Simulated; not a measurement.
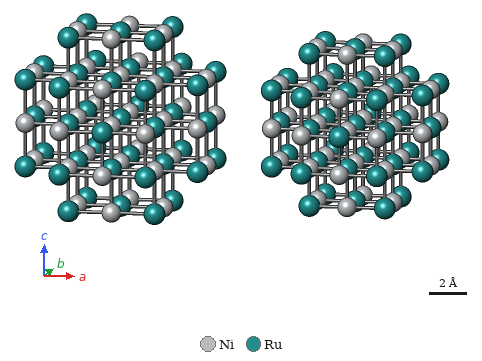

Two geometries of a crystal of NiRu (a generated structure, set up in Fm-3m) (coarse preliminary run), drawn at one scale. One is the start of a relaxation, the other its converged end. A ball-and-stick model of the conventional cell (4 times the calculation's cell), seen slightly off an axis. Lengths and directions refer to the drawn axes.

These are results of an electronic-structure code, DFT PBE, scalar-relativistic, plane waves, PAW, not measurements. Set-up: plane-wave cutoff 420 eV; k-point mesh 8 × 8 × 8; occupations gaussian; smearing width 0.1 eV; collinear spin; cell and atoms relaxed; force threshold 0.04 eV/Å; at most 70 steps.

Which of the two is the end point?

The left one is the relaxed one. Over 6 accepted moves (8 points after the start) the energy falls by 1881 meV per atom. All forces vanish by symmetry, so only the cell relaxes. Pressure: 189.84 GPa at the start and 0.09 GPa at the end. The SCF was repeated twice at an unchanged geometry on a basis and grid sized afresh for the cell, which shifted the energy by 49.0 meV per atom at most. The atoms keep their places relative to the cell (all moves are under 0.005 Å). The drawn cell changes as follows: a = b = c 4.233 → 4.829 Å (+14.1 %); the volume changes by +48.5 %. Among the contacts that change: Ni–Ru 2.116 → 2.415 Å. The space group stays Fm-3m (No. 225). The program noted that the starting moments weren't kept. The run may lie on a higher electronic state than the lowest, so the end point isn't shown to be the ground-state structure.

Time and hardware: the PBE cell relaxation behind this (2 atoms in its input) took 29 s on one thread of Arm Neoverse V1, with a peak memory of 0.31 GiB. The command was `dft run input.yaml --threads 1 --pin off --max-ram 2560MiB --backend cpu --events-out ev --progress --plain --runs-dir out`. The host was shared with other jobs. The program was a development build.
